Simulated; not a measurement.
**Be (simple hexagonal type): how the settings move a single-point run**

Aim: see which settings change the result for Be (simple hexagonal type), by how much, and at what cost.

Method: reference: DFT, PBE, all-electron PAW with datasets made for the crystal, scalar-relativistic.

## 1. Starting point

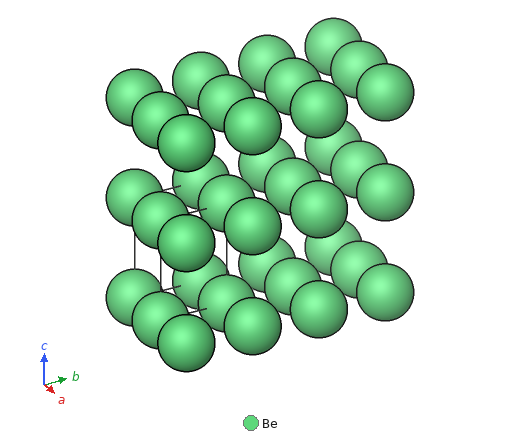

The starting structure, seen slightly off an axis (beryllium green). 2×3×2 cells are drawn. Atoms on the faces are drawn again on the opposite ones.

As a file:

```cif
data_structure
_symmetry_space_group_name_H-M 'P6/mmm'
_symmetry_Int_Tables_number 191
_cell_length_a 2.0682
_cell_length_b 2.0682
_cell_length_c 2.2483
_cell_angle_alpha 90.000
_cell_angle_beta 90.000
_cell_angle_gamma 120.000
_cell_volume 8.33
loop_
_atom_site_label
_atom_site_type_symbol
_atom_site_symmetry_multiplicity
_atom_site_Wyckoff_symbol
_atom_site_fract_x
_atom_site_fract_y
_atom_site_fract_z
_atom_site_occupancy
Be1 Be 1 a 0.00000 0.00000 0.00000 1
```

## 2. Reference

The input, input.yaml:

```yaml
crystal:
  lattice:
    - [2.0682135235, 0.0, 0.0]
    - [-1.0341067618, 1.7911254518, 0.0]
    - [0.0, 0.0, 2.2483496836]
  atoms:
    - { symbol: Be, position: [0.0, 0.0, 0.0] }
kpoints:
  mp_grid: { grid: [20, 20, 18] }
scf:
  occupations: { method: fermi_dirac, width: 0.05 }
hamiltonian:
  xc: pbe
  pseudopotentials: { kind: all_electron, datasets: crystal }
output:
  forces: true
  stress: true
  eigenvalues: true
```

On the command line:

```bash
$ dft run input.yaml --threads 1 --pin off --max-ram 2048MiB --backend cpu --events-out ev --progress --plain --runs-dir out
```

The main lines of its log:

```text
[...]
Basis set: ecut = 240 eV, 71 PW (Γ), exchange–correlation on 24×24×24 points (8 copies of the dense FFT grid, shifted against one another)
[...]
k-points: 440 of 7200
[...]
SCF iter   1: F=—  HF=-401.283125 eV  |F-HF|=—  |Δ(HF+E_count)|=         —  Δρ=4.38e-2  dr2=1.52e-1  ethr=7.63e-3  ⟨swp⟩=2.0  Hψ=13922  notcnv=0
preconditioner: auto → none  [metal: Δε(μ)=0.074 eV  Ē_g=18.331 eV  σ=0.050 eV  W_gap=0.32  n_scr=0 (ndim 8)  ℏωp=18.2 eV  f_vac=0.001  D(μ)=0.27/eV (n_scr^D=0)]
SCF iter   2: F=—  HF=-401.322928 eV  |F-HF|=—  |Δ(HF+E_count)|=   3.98e-2  Δρ=1.83e-2  dr2=2.42e-2  ethr=7.62e-3  ⟨swp⟩=2.0  Hψ=4400  notcnv=0
[...]
SCF iter   5: F=—  HF=-401.349118 eV  |F-HF|=—  |Δ(HF+E_count)|=   3.77e-5  Δρ=2.41e-5  dr2=2.67e-8  ethr=1.32e-7  ⟨swp⟩=2.8  Hψ=3082  notcnv=0
SCF iter   6: F=-401.349118 eV  HF=-401.349118 eV  |F-HF|=1.84e-10  |Δ(HF+E_count)|=   1.55e-7  Δρ=1.22e-6  dr2=3.55e-11  ethr=1.34e-9  ⟨swp⟩=2.6  Hψ=3012  notcnv=0
[...]
SCF converged after 6 iterations
Free energy (F): -401.349118 eV
[...]
E sigma→0 (E₀):  -401.348106 eV
[...]
Fermi energy:    7.601182 eV
[...]
  P = ⅓ Tr σ = 14.7062 GPa (147.062 kbar)
[...]
```

Run time: 5.5 s. Hardware: 1 thread of Arm Neoverse V1, shared host; peak memory 0.28 GiB.

## 3. Changing settings: occupations.width 0.01

Edit input.yaml of step 2 so:

```diff
@@ -10,3 +10,3 @@
 scf:
-  occupations: { method: fermi_dirac, width: 0.05 }
+  occupations: { method: fermi_dirac, width: 0.01 }
 hamiltonian:
```

On the command line:

```bash
$ dft run input.yaml --threads 1 --pin off --max-ram 2048MiB --backend cpu --events-out ev --progress --plain --runs-dir out
```

The program printed:

```text
hamiltonian.pseudopotentials.datasets: crystal makes datasets for this crystal and solves the spheres of its atoms anew in each pass: cutoff 240.0 eV, the density's 960.0 eV; for an error of 0.50 meV an atom under PBE, 0.5 meV for the cell; an energy difference from a run of another recipe may be off by several times the error for the cell, under r2SCAN by more, where some 0.1 meV an atom stays at smaller errors; Be in spheres of 1.032 Å, 2 of its electrons in bands
Engine: dft
Pseudopotentials: kind: all_electron
Pseudopotential: Be, paw, valence charge 2, recommended cutoff 240 eV (normal), Koelling and Harmon's equation, gaussian nucleus
Functional definition: PBE
  parameter kappa = 0.804
  parameter beta = 0.06672455060314922
  exchange = pbe_x(kappa = kappa, mu = beta*pi^2/3)
  correlation = pbe_c(beta = beta)
Crystal: 1 atoms, lattice volume = 8.329 Å³
Basis set: ecut = 240 eV, 71 PW (Γ), exchange–correlation on 24×24×24 points (8 copies of the dense FFT grid, shifted against one another)
Bands: 5, of which v1, the nominal top of the filled ones, is band 1 counted from 1 (0 counted from 0)
Symmetry: 24 space group operations
Space group: P6/mmm (ITA 191), of the structure as read, at distance tolerance 2.0e-5 Å
k-points: 440 of 7200
Non-local potential: Be, projectors of the file, l = 0: 1, l = 1: 1
PAW form: soft (Blöchl's): semilocal exchange-correlation on the pseudo side does not see the compensation charge
PAW one-centre angular grid: Be, 110 points (default); XC on its mesh's 2005 points in the sphere
Initial density: superposition of atomic densities (neutral atoms: chi_scale 0, normalization atom)
Initial wavefunctions: pseudopotential atomic-orbital guess
Functional: x = pbe(κ = 0.804, μ = 0.2195149727645171), c = pbe(β = 0.06672455060314922)
iter 1 solved again at ethr=7.59e-3 eV; its pass at ethr=1.00e-1 eV (dr2=1.52e-1 eV) is discarded
SCF iter   1: F=—  HF=-401.282040 eV  |F-HF|=—  |Δ(HF+E_count)|=         —  Δρ=4.37e-2  dr2=1.51e-1  ethr=7.59e-3  ⟨swp⟩=2.0  Hψ=13877  notcnv=0
preconditioner: auto → none  [metal: Δε(μ)=0.015 eV  Ē_g=18.338 eV  σ=0.010 eV  W_gap=0.35  n_scr=0 (ndim 8)  ℏωp=18.2 eV  f_vac=0.001  D(μ)=0.37/eV (n_scr^D=2)]
SCF iter   2: F=—  HF=-401.321949 eV  |F-HF|=—  |Δ(HF+E_count)|=   3.99e-2  Δρ=1.84e-2  dr2=2.44e-2  ethr=7.57e-3  ⟨swp⟩=2.0  Hψ=4404  notcnv=0
iter 3 solved again at ethr=4.20e-6 eV; its pass at ethr=1.22e-3 eV (dr2=8.39e-5 eV) is discarded
SCF iter   3: F=—  HF=-401.347827 eV  |F-HF|=—  |Δ(HF+E_count)|=   2.59e-2  Δρ=1.15e-3  dr2=8.01e-5  ethr=4.20e-6  ⟨swp⟩=2.2  Hψ=12831  notcnv=0  defer=18
SCF iter   4: F=—  HF=-401.348098 eV  |F-HF|=—  |Δ(HF+E_count)|=   2.71e-4  Δρ=3.08e-4  dr2=2.86e-6  ethr=4.00e-6  ⟨swp⟩=2.0  Hψ=4111  notcnv=0  defer=7
SCF iter   5: F=—  HF=-401.348139 eV  |F-HF|=—  |Δ(HF+E_count)|=   4.05e-5  Δρ=1.80e-5  dr2=1.05e-8  ethr=1.43e-7  ⟨swp⟩=2.8  Hψ=3423  notcnv=0  defer=3
SCF iter   6: F=-401.348139 eV  HF=-401.348139 eV  |F-HF|=5.88e-11  |Δ(HF+E_count)|=   1.05e-7  Δρ=9.92e-7  dr2=2.43e-11  ethr=5.23e-10  ⟨swp⟩=2.8  Hψ=3080  notcnv=0  defer=2
4 of the run's printed levels, from 31.04 eV on, may lie off, as they stand: their residual norms reach 1.6 eV (residual_norms_ev in the JSON report holds each one's)
SCF 1 converged in 6 iterations: F = -401.348138 eV  dr2 = 2.43e-11
  Residual-converged pass: ⟨swp⟩=1.5  Hψ=2461  notcnv=0  max |occ|·‖R‖ = 3.7e-6 eV (tolerance 3.7e-6 eV)  dr2=2.45e-11  dr2_onsite=6.35e-11  max |Δocc| = 1.8e-9
SCF converged after 6 iterations
Free energy (F): -401.348138 eV
Harris-Foulkes:  -401.348138 eV  (|F-HF|=5.88e-11)
Internal energy: -401.348034 eV  (E = F + TS)
E sigma→0 (E₀):  -401.348086 eV
Entropy (-TS):   -0.000104 eV (-0.104 meV/atom)
Past the cutoff: the bands carry plane waves up to 1.75 times it, of which those up to 1.5 times it add -0.000146 eV an atom, each by itself; the spheres take 0.000050 eV an atom off the energy for waves past 1.75 times it
By the cutoff:   a pressure is off by up to 0.005 GPa (1.2 times the spheres' own share and the shells' term, over an atom's volume, and 0.004 GPa: a bound that held against runs at twice the plane waves)
Past the cutoffs: a stress includes 0.0001 GPa for waves and charges beyond them, in addition to the slope of what the spheres take
In the spheres:  the bands' charges fall short by 2.4e-6 e at most (sound up to 1e-3)
Fermi energy:    7.587193 eV
--- Per-component energies (eV) ---
  The terms above E_closure are by the made datasets' own strengths, without shells solved beside the bands.
--- Forces (eV/Å), atoms counted from 1 ---
  atom   1  Be     0.00000000     0.00000000     0.00000000
  max |Σ_I F_I| component: 6.42e-35 eV/Å
--- Stress (GPa, compression-positive) ---
       14.803531       0.000000       0.000000
        0.000000      14.803531       0.000000
        0.000000       0.000000      14.533466
  P = ⅓ Tr σ = 14.7135 GPa (147.135 kbar)
--- Band table (eV; the first three rows and the last of 440) ---
  k-point 0: bands = ["-2.9093", "18.3574", "25.6525"]
  k-point 1: bands = ["-2.8397", "17.4814", "26.6961"]
  k-point 2: bands = ["-2.6310", "15.6355", "29.0409"]
  k-point 439: bands = ["10.9437", "12.4115", "13.2180"]
```

Wall time 5.7 s (1 thread of Arm Neoverse V1, shared host); peak memory 0.28 GiB.

Changing the smearing hardly moves the energy: 0.0 meV/atom.

## 4. Side by side

```
                      run     ending       energy change  pressure (GPa)  gap (eV)  force (eV/Å)  cycles   time
                reference  converged                   0            14.7      0.00          0.00       6  5.5 s
1: occupations.width 0.01  converged  0.0 meV/atom (σ→0)            14.7      0.00          0.00       6  5.7 s
```

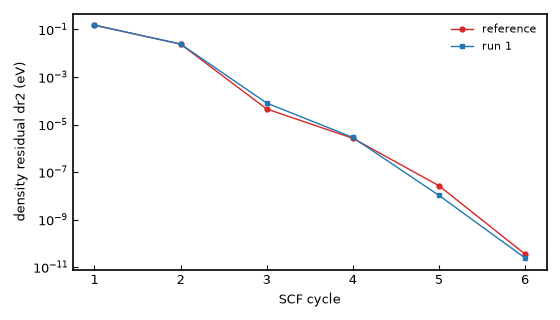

Residual by cycle in the longest SCF loop of each run; runs are numbered as in the table.

**Reading.** Changing the smearing hardly moves the energy: 0.0 meV/atom. The structure is not at rest: the sound run finds 15 GPa, so these are no properties of the relaxed crystal. 
